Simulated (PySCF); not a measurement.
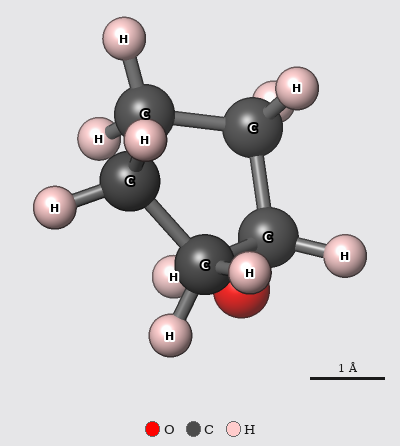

*The structure as given in the input (ball-and-stick view, seen at a tilt).*

# Energy and gradient calculation, with input and output: C5H10O

System: C5H10O, SMILES OC1CCCC1.
Method: HF/def2-SVP, RHF (PySCF 2.14.0).

The geometry comes from this level: PBE0-D4/def2-TZVP.

## Input file (run.py)
```python
# OC1CCCC1
from pyscf import gto, scf

mol = gto.M(
    atom='''
O      0.395280     2.037580     0.510240
C      0.339420     0.684520     0.932600
C      1.267900    -0.226220     0.110430
C      0.367510    -0.975980    -0.894860
C     -1.024560    -0.356480    -0.734960
C     -1.046780     0.080720     0.725460
H      0.157330     2.074940    -0.420280
H      0.623740     0.716690     1.985710
H      2.030600     0.385540    -0.375750
H      1.796190    -0.926660     0.761020
H      0.737580    -0.915300    -1.920000
H      0.324400    -2.038130    -0.639810
H     -1.139870     0.513970    -1.392260
H     -1.830240    -1.045770    -0.993960
H     -1.160320    -0.798390     1.369600
H     -1.838180     0.788950     0.976830
''',
    verbose=4,
    charge=0,
    max_memory=1860,
    basis='def2-svp',
)

calc0 = scf.RHF(mol)
calc0.conv_tol = 1e-10
calc0.kernel()
if not calc0.converged:
    calc0 = calc0.newton().run(calc0.mo_coeff, calc0.mo_occ)

e_final = calc0.e_tot
print('E = %.10f Eh' % e_final)
grad = calc0.nuc_grad_method().kernel()
calc0.analyze()
```

Hardware: 1 thread of Intel Xeon @ 2.50GHz (Skylake/Cascade Lake), 189 GiB of memory available, shared host.

Launched with:
```bash
OMP_NUM_THREADS=1 python run.py
```

## The program's output
```
PySCF version 2.14.0

[INPUT] num. atoms = 16
[INPUT] num. electrons = 48
[INPUT] charge = 0
[INPUT] spin (= nelec alpha-beta = 2S) = 0
[INPUT] symmetry False subgroup None
[INPUT] Mole.unit = angstrom
[INPUT] Symbol           X                Y                Z      unit          X                Y                Z       unit  Magmom
[INPUT]  1 O      0.395280000000   2.037580000000   0.510240000000 AA    0.746970942518   3.850468156891   0.964213857798 Bohr   0.0
[INPUT]  2 C      0.339420000000   0.684520000000   0.932600000000 AA    0.641410841200   1.293555326787   1.762358583769 Bohr   0.0
[INPUT]  3 C      1.267900000000  -0.226220000000   0.110430000000 AA    2.395983753336  -0.427493843899   0.208682455936 Bohr   0.0
[INPUT]  4 C      0.367510000000  -0.975980000000  -0.894860000000 AA    0.694493248039  -1.844334903053  -1.691040319828 Bohr   0.0
[INPUT]  5 C     -1.024560000000  -0.356480000000  -0.734960000000 AA   -1.936137798184  -0.673649568885  -1.388873112510 Bohr   0.0
[INPUT]  6 C     -1.046780000000   0.080720000000   0.725460000000 AA   -1.978127512672   0.152538692775   1.370920714327 Bohr   0.0
[INPUT]  7 H      0.157330000000   2.074940000000  -0.420280000000 AA    0.297310611178   3.921068324905  -0.794214095632 Bohr   0.0
[INPUT]  8 H      0.623740000000   0.716690000000   1.985710000000 AA    1.178697772936   1.354347816215   3.752448062810 Bohr   0.0
[INPUT]  9 H      2.030600000000   0.385540000000  -0.375750000000 AA    3.837277868542   0.728565010065  -0.710064591305 Bohr   0.0
[INPUT] 10 H      1.796190000000  -0.926660000000   0.761020000000 AA    3.394307167683  -1.751133610589   1.438119375317 Bohr   0.0
[INPUT] 11 H      0.737580000000  -0.915300000000  -1.920000000000 AA    1.393824194957  -1.729666321814  -3.628274159165 Bohr   0.0
[INPUT] 12 H      0.324400000000  -2.038130000000  -0.639810000000 AA    0.613027154809  -3.851507506260  -1.209065671758 Bohr   0.0
[INPUT] 13 H     -1.139870000000   0.513970000000  -1.392260000000 AA   -2.154042117608   0.971262536243  -2.630990094187 Bohr   0.0
[INPUT] 14 H     -1.830240000000  -1.045770000000  -0.993960000000 AA   -3.458652342224  -1.976218889286  -1.878312178773 Bohr   0.0
[INPUT] 15 H     -1.160320000000  -0.798390000000   1.369600000000 AA   -2.192687016855  -1.508738440591   2.588168900204 Bohr   0.0
[INPUT] 16 H     -1.838180000000   0.788950000000   0.976830000000 AA   -3.473656767653   1.490899425976   1.845941170259 Bohr   0.0

nuclear repulsion = 258.09584630589
number of shells = 66
number of NR pGTOs = 214
number of NR cGTOs = 134
basis = def2-svp
ecp = {}

******** <class 'pyscf.scf.hf.RHF'> ********
method = RHF
initial guess = minao
damping factor = 0
level_shift factor = 0
DIIS = <class 'pyscf.scf.diis.CDIIS'>
diis_start_cycle = 1
diis_space = 8
diis_damp = 0
SCF conv_tol = 1e-10
SCF conv_tol_grad = None
SCF max_cycles = 50
direct_scf = True
direct_scf_tol = 1e-13
Set gradient conv threshold to 1e-05
Initial guess from minao.
init E= -271.03301531715
  HOMO = -0.312790255200587  LUMO = 0.0949198441840018  gap/eV = 11.09436
cycle= 1 E= -269.718691316448  delta_E= 1.31  |g|=  0.6  |ddm|= 3.78
  HOMO = -0.385576196429829  LUMO = 0.145431044800548  gap/eV = 14.44944
cycle= 2 E= -269.798873692264  delta_E= -0.0802  |g|= 0.302  |ddm|= 0.827
  HOMO = -0.421624059051056  LUMO = 0.158718504867783  gap/eV = 15.79193
cycle= 3 E= -269.816778305425  delta_E= -0.0179  |g|= 0.073  |ddm|= 0.32
  HOMO = -0.420265896035906  LUMO = 0.161440266639774  gap/eV = 15.82903
cycle= 4 E= -269.818338216513  delta_E= -0.00156  |g|= 0.00811  |ddm|= 0.116
  HOMO = -0.422089061677292  LUMO = 0.161219283960085  gap/eV = 15.87263
cycle= 5 E= -269.818363407952  delta_E= -2.52e-05  |g|= 0.00234  |ddm|= 0.0198
  HOMO = -0.421987823862406  LUMO = 0.161225908602244  gap/eV = 15.87005
cycle= 6 E= -269.818365451339  delta_E= -2.04e-06  |g|= 0.000718  |ddm|= 0.00533
  HOMO = -0.422201277337253  LUMO = 0.161220965629917  gap/eV = 15.87573
cycle= 7 E= -269.818365673854  delta_E= -2.23e-07  |g|= 0.000162  |ddm|= 0.00186
  HOMO = -0.422200628902941  LUMO = 0.161224394640577  gap/eV = 15.87580
cycle= 8 E= -269.818365688711  delta_E= -1.49e-08  |g|= 4.72e-05  |ddm|= 0.00045
  HOMO = -0.422215301139938  LUMO = 0.161221909443422  gap/eV = 15.87614
cycle= 9 E= -269.818365689548  delta_E= -8.38e-10  |g|= 1.1e-05  |ddm|= 8.61e-05
  HOMO = -0.422213363766877  LUMO = 0.161222320208657  gap/eV = 15.87609
cycle= 10 E= -269.818365689606  delta_E= -5.8e-11  |g|= 3.51e-06  |ddm|= 2.82e-05
  HOMO = -0.422213790776783  LUMO = 0.161222149940391  gap/eV = 15.87610
```

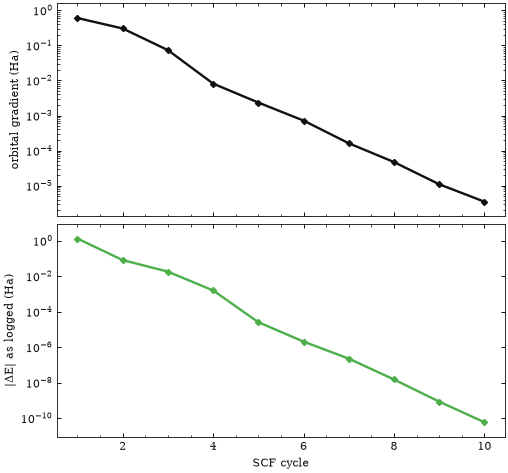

*Convergence of the self-consistent field: orbital gradient and size of the energy change against the SCF cycle.*

The residual falls at every step.

```
Extra cycle  E= -269.818365689614  delta_E= -8.19e-12  |g|= 1.58e-06  |ddm|= 7.41e-06
converged SCF energy = -269.818365689614
E = -269.8183656896 Eh

******** <class 'pyscf.grad.rhf.Gradients'> for <class 'pyscf.scf.hf.RHF'> ********
unit = Eh/Bohr
--------------- RHF gradients ---------------
         x                y                z
0 O     0.0064875097     0.0126628349     0.0178979969
1 C    -0.0028518584    -0.0114163701    -0.0044211517
2 C    -0.0045573597    -0.0017420584    -0.0007311157
3 C    -0.0010998837     0.0032284400     0.0027414727
4 C     0.0039009307     0.0000905538     0.0032906200
5 C     0.0023888972    -0.0017031028    -0.0030548426
6 H    -0.0052003475    -0.0023890160    -0.0182804798
7 H     0.0006298028     0.0006967762     0.0019819014
8 H     0.0002750284     0.0009594741    -0.0003396704
9 H     0.0003426982    -0.0005543610     0.0005757311
10 H     0.0001062414     0.0003867395    -0.0004132618
11 H    -0.0001933821    -0.0007049272     0.0006055040
12 H     0.0000870683     0.0011651190    -0.0005959430
13 H    -0.0003015251    -0.0003700662     0.0001122610
14 H     0.0001430582    -0.0010967471     0.0005034601
15 H    -0.0001568784     0.0007867113     0.0001275178
----------------------------------------------
**** SCF Summaries ****
Total Energy =                        -269.818365689614325
Nuclear Repulsion Energy =             258.095846305890404
One-electron Energy =                 -877.587271259919135
Two-electron Energy =                  349.673059264414405
Two-electron Coulomb Energy =          387.465890354517001
DFT Exchange-Correlation Energy =      -37.792831090102595
HOMO-LUMO gap [eV] =                    15.876100600796859
**** MO energy ****
MO #1   energy= -20.5397741859722  occ= 2
MO #2   energy= -11.271432813357   occ= 2
MO #3   energy= -11.2272306705494  occ= 2
MO #4   energy= -11.224775664573   occ= 2
MO #5   energy= -11.2197252672415  occ= 2
MO #6   energy= -11.2188456702409  occ= 2
MO #7   energy= -1.33804181820369  occ= 2
MO #8   energy= -1.10985964852771  occ= 2
MO #9   energy= -0.961531196818182 occ= 2
MO #10  energy= -0.947454930870201 occ= 2
MO #11  energy= -0.783305601301806 occ= 2
MO #12  energy= -0.781158100485582 occ= 2
MO #13  energy= -0.688055370022813 occ= 2
MO #14  energy= -0.659256786623833 occ= 2
MO #15  energy= -0.618228109096178 occ= 2
MO #16  energy= -0.599182142214911 occ= 2
MO #17  energy= -0.579291958497516 occ= 2
MO #18  energy= -0.530700606491508 occ= 2
MO #19  energy= -0.498214568318044 occ= 2
MO #20  energy= -0.487917707230148 occ= 2
MO #21  energy= -0.481978894444173 occ= 2
MO #22  energy= -0.470510828385983 occ= 2
MO #23  energy= -0.461897091455933 occ= 2
MO #24  energy= -0.422213790776783 occ= 2
MO #25  energy= 0.161222149940391  occ= 0
MO #26  energy= 0.185846925644242  occ= 0
MO #27  energy= 0.220726929931186  occ= 0
MO #28  energy= 0.227259008188518  occ= 0
MO #29  energy= 0.234030465445647  occ= 0
MO #30  energy= 0.260572821430665  occ= 0
MO #31  energy= 0.264851781988145  occ= 0
MO #32  energy= 0.268493552530456  occ= 0
MO #33  energy= 0.295408747849464  occ= 0
MO #34  energy= 0.323049870281966  occ= 0
MO #35  energy= 0.347178156861262  occ= 0
MO #36  energy= 0.354496908975198  occ= 0
MO #37  energy= 0.39331346874404   occ= 0
MO #38  energy= 0.417629171075282  occ= 0
MO #39  energy= 0.454777958777846  occ= 0
MO #40  energy= 0.494797740219572  occ= 0
MO #41  energy= 0.599293257278213  occ= 0
MO #42  energy= 0.641487863113973  occ= 0
MO #43  energy= 0.653434008668846  occ= 0
MO #44  energy= 0.662741198941452  occ= 0
MO #45  energy= 0.716929826466591  occ= 0
MO #46  energy= 0.725372159748362  occ= 0
MO #47  energy= 0.754571529997457  occ= 0
MO #48  energy= 0.82938195470122   occ= 0
MO #49  energy= 0.846099669309162  occ= 0
MO #50  energy= 0.855526211160529  occ= 0
MO #51  energy= 0.86651251888523   occ= 0
MO #52  energy= 0.874747225174892  occ= 0
MO #53  energy= 0.881041016880813  occ= 0
MO #54  energy= 0.887130705170194  occ= 0
MO #55  energy= 0.902484369198479  occ= 0
MO #56  energy= 0.904111808845541  occ= 0
MO #57  energy= 0.917219729871324  occ= 0
MO #58  energy= 0.924768803947973  occ= 0
MO #59  energy= 0.930588641983845  occ= 0
MO #60  energy= 0.940516310135481  occ= 0
MO #61  energy= 0.945909321486702  occ= 0
MO #62  energy= 0.953152713955929  occ= 0
MO #63  energy= 0.970272686230213  occ= 0
MO #64  energy= 0.987720450143998  occ= 0
MO #65  energy= 1.00393003518677   occ= 0
MO #66  energy= 1.09402786298622   occ= 0
MO #67  energy= 1.16190205236047   occ= 0
MO #68  energy= 1.20909792681026   occ= 0
MO #69  energy= 1.27675065413205   occ= 0
MO #70  energy= 1.28893353591579   occ= 0
MO #71  energy= 1.34106946217106   occ= 0
MO #72  energy= 1.41651659383183   occ= 0
MO #73  energy= 1.5064957069405    occ= 0
MO #74  energy= 1.53700123025374   occ= 0
MO #75  energy= 1.58694362756913   occ= 0
MO #76  energy= 1.61339496128589   occ= 0
MO #77  energy= 1.62833680867671   occ= 0
MO #78  energy= 1.67578249212079   occ= 0
MO #79  energy= 1.69454852512729   occ= 0
MO #80  energy= 1.7838079163906    occ= 0
MO #81  energy= 1.82401007962288   occ= 0
MO #82  energy= 1.86791799994891   occ= 0
MO #83  energy= 1.8999064659171    occ= 0
MO #84  energy= 1.95387347852325   occ= 0
MO #85  energy= 1.98896137504124   occ= 0
MO #86  energy= 2.01307125953339   occ= 0
MO #87  energy= 2.02276401739982   occ= 0
MO #88  energy= 2.03872078868119   occ= 0
MO #89  energy= 2.08173562460593   occ= 0
MO #90  energy= 2.08940429840437   occ= 0
MO #91  energy= 2.09324203820701   occ= 0
MO #92  energy= 2.1113760597984    occ= 0
MO #93  energy= 2.1277311406111    occ= 0
MO #94  energy= 2.14815132157914   occ= 0
MO #95  energy= 2.15671823863835   occ= 0
MO #96  energy= 2.18405139239146   occ= 0
MO #97  energy= 2.19149572798817   occ= 0
MO #98  energy= 2.2020038406483    occ= 0
MO #99  energy= 2.22327082353535   occ= 0
MO #100 energy= 2.24532506582774   occ= 0
MO #101 energy= 2.27979407639547   occ= 0
MO #102 energy= 2.30350426199636   occ= 0
MO #103 energy= 2.38001265874961   occ= 0
MO #104 energy= 2.40825408042312   occ= 0
MO #105 energy= 2.4441608878382    occ= 0
MO #106 energy= 2.47979527266066   occ= 0
MO #107 energy= 2.5091822755063    occ= 0
MO #108 energy= 2.58042626587925   occ= 0
MO #109 energy= 2.59256810497663   occ= 0
MO #110 energy= 2.59345669123465   occ= 0
MO #111 energy= 2.65251061260401   occ= 0
MO #112 energy= 2.71162760624998   occ= 0
MO #113 energy= 2.7287401180933    occ= 0
MO #114 energy= 2.84115655787489   occ= 0
MO #115 energy= 2.84889155929798   occ= 0
MO #116 energy= 2.92293401790099   occ= 0
MO #117 energy= 2.9243496854636    occ= 0
MO #118 energy= 2.97316282315078   occ= 0
MO #119 energy= 3.02146978135887   occ= 0
MO #120 energy= 3.08869680258376   occ= 0
MO #121 energy= 3.15498041609542   occ= 0
MO #122 energy= 3.18874014838835   occ= 0
MO #123 energy= 3.23390985227228   occ= 0
MO #124 energy= 3.2619644910163    occ= 0
MO #125 energy= 3.28896448847859   occ= 0
MO #126 energy= 3.31845130019632   occ= 0
MO #127 energy= 3.35743273125561   occ= 0
MO #128 energy= 3.38076919614931   occ= 0
MO #129 energy= 3.40723098568219   occ= 0
MO #130 energy= 3.45671426888333   occ= 0
MO #131 energy= 3.48274358854838   occ= 0
MO #132 energy= 3.55999999646775   occ= 0
MO #133 energy= 3.80255121634302   occ= 0
MO #134 energy= 4.20743997123151   occ= 0
 ** Mulliken pop on meta-lowdin orthogonal AOs  **
 ** Mulliken pop  **
pop of  0 O 1s            1.99997
pop of  0 O 2s            1.61864
pop of  0 O 3s            0.00421
pop of  0 O 2px           1.93048
pop of  0 O 2py           1.52280
pop of  0 O 2pz           1.46404
pop of  0 O 3px           0.00518
pop of  0 O 3py           0.00297
pop of  0 O 3pz           0.00426
pop of  0 O 3dxy          0.00074
pop of  0 O 3dyz          0.00072
pop of  0 O 3dz^2         0.00340
pop of  0 O 3dxz          0.00107
pop of  0 O 3dx2-y2       0.00196
pop of  1 C 1s            1.99996
pop of  1 C 2s            0.95578
pop of  1 C 3s            0.00373
pop of  1 C 2px           1.00105
pop of  1 C 2py           0.77466
pop of  1 C 2pz           1.04367
pop of  1 C 3px           0.00385
pop of  1 C 3py           0.00694
pop of  1 C 3pz           0.00297
pop of  1 C 3dxy          0.00321
pop of  1 C 3dyz          0.00275
pop of  1 C 3dz^2         0.00289
pop of  1 C 3dxz          0.00133
pop of  1 C 3dx2-y2       0.00329
pop of  2 C 1s            1.99996
pop of  2 C 2s            0.99933
pop of  2 C 3s            0.00277
pop of  2 C 2px           1.04878
pop of  2 C 2py           1.05910
pop of  2 C 2pz           1.04043
pop of  2 C 3px           0.00309
pop of  2 C 3py           0.00259
pop of  2 C 3pz           0.00244
pop of  2 C 3dxy          0.00210
pop of  2 C 3dyz          0.00214
pop of  2 C 3dz^2         0.00037
pop of  2 C 3dxz          0.00215
pop of  2 C 3dx2-y2       0.00030
pop of  3 C 1s            1.99996
pop of  3 C 2s            0.99100
pop of  3 C 3s            0.00267
pop of  3 C 2px           1.00492
pop of  3 C 2py           1.06682
pop of  3 C 2pz           1.06494
pop of  3 C 3px           0.00236
pop of  3 C 3py           0.00246
pop of  3 C 3pz           0.00250
pop of  3 C 3dxy          0.00119
pop of  3 C 3dyz          0.00104
pop of  3 C 3dz^2         0.00183
pop of  3 C 3dxz          0.00133
pop of  3 C 3dx2-y2       0.00169
pop of  4 C 1s            1.99996
pop of  4 C 2s            0.98725
pop of  4 C 3s            0.00259
pop of  4 C 2px           1.04004
pop of  4 C 2py           1.06470
pop of  4 C 2pz           1.02730
pop of  4 C 3px           0.00260
pop of  4 C 3py           0.00215
pop of  4 C 3pz           0.00272
pop of  4 C 3dxy          0.00179
pop of  4 C 3dyz          0.00171
pop of  4 C 3dz^2         0.00193
pop of  4 C 3dxz          0.00045
pop of  4 C 3dx2-y2       0.00134
pop of  5 C 1s            1.99995
pop of  5 C 2s            0.99304
pop of  5 C 3s            0.00265
pop of  5 C 2px           1.04168
pop of  5 C 2py           1.07392
pop of  5 C 2pz           1.02411
pop of  5 C 3px           0.00294
pop of  5 C 3py           0.00293
pop of  5 C 3pz           0.00279
pop of  5 C 3dxy          0.00181
pop of  5 C 3dyz          0.00170
pop of  5 C 3dz^2         0.00203
pop of  5 C 3dxz          0.00040
pop of  5 C 3dx2-y2       0.00142
pop of  6 H 1s            0.67662
pop of  6 H 2s            0.01356
pop of  6 H 2px           0.00210
pop of  6 H 2py           0.00121
pop of  6 H 2pz           0.00243
pop of  7 H 1s            0.90934
pop of  7 H 2s            0.00970
pop of  7 H 2px           0.00020
pop of  7 H 2py           0.00023
pop of  7 H 2pz           0.00187
pop of  8 H 1s            0.90861
pop of  8 H 2s            0.00897
pop of  8 H 2px           0.00096
pop of  8 H 2py           0.00059
pop of  8 H 2pz           0.00031
pop of  9 H 1s            0.91367
pop of  9 H 2s            0.00761
pop of  9 H 2px           0.00054
pop of  9 H 2py           0.00069
pop of  9 H 2pz           0.00061
pop of  10 H 1s           0.91692
pop of  10 H 2s           0.00766
pop of  10 H 2px          0.00024
pop of  10 H 2py          0.00003
pop of  10 H 2pz          0.00153
pop of  11 H 1s           0.91948
pop of  11 H 2s           0.00747
pop of  11 H 2px          0.00003
pop of  11 H 2py          0.00167
pop of  11 H 2pz          0.00010
pop of  12 H 1s           0.93493
pop of  12 H 2s           0.00703
pop of  12 H 2px          0.00015
pop of  12 H 2py          0.00093
pop of  12 H 2pz          0.00081
pop of  13 H 1s           0.91437
pop of  13 H 2s           0.00791
pop of  13 H 2px          0.00097
pop of  13 H 2py          0.00067
pop of  13 H 2pz          0.00015
pop of  14 H 1s           0.92203
pop of  14 H 2s           0.00745
pop of  14 H 2px          0.00014
pop of  14 H 2py          0.00105
pop of  14 H 2pz          0.00073
pop of  15 H 1s           0.91005
pop of  15 H 2s           0.00916
pop of  15 H 2px          0.00092
pop of  15 H 2py          0.00079
pop of  15 H 2pz          0.00015
 ** Mulliken atomic charges  **
charge of    0O =     -0.56044
charge of    1C =      0.19392
charge of    2C =     -0.16555
charge of    3C =     -0.14471
charge of    4C =     -0.13653
charge of    5C =     -0.15137
charge of    6H =      0.30409
charge of    7H =      0.07866
charge of    8H =      0.08057
charge of    9H =      0.07687
charge of   10H =      0.07362
charge of   11H =      0.07126
charge of   12H =      0.05615
charge of   13H =      0.07593
charge of   14H =      0.06860
charge of   15H =      0.07894
Dipole moment(X, Y, Z, Debye): -0.47416, -1.57529, -0.99665
```

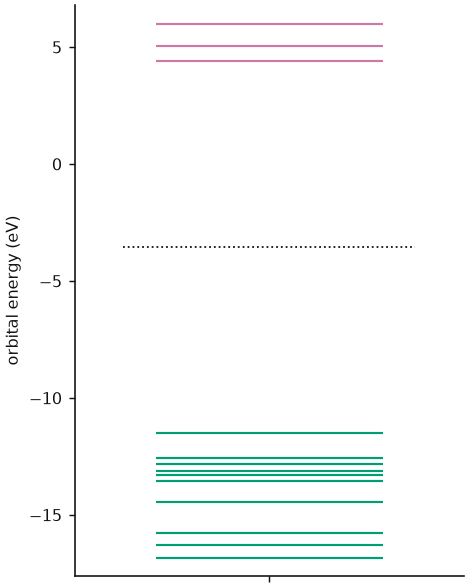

*Orbital energies near the frontier; the dotted line parts filled from empty levels, and levels within 0.02 eV of each other stand side by side.*

Highest filled −11.49 eV, lowest empty 4.39 eV, 15.88 eV apart.

## Key numbers

```tsv
quantity	value
outcome	converged
total energy	−269.818366 hartree
basis functions	134
largest force	1.176 eV/Å
HOMO	−11.49 eV
LUMO	4.39 eV
dipole moment	1.92 D
wall time	80 s
peak memory	0.42 GiB
```
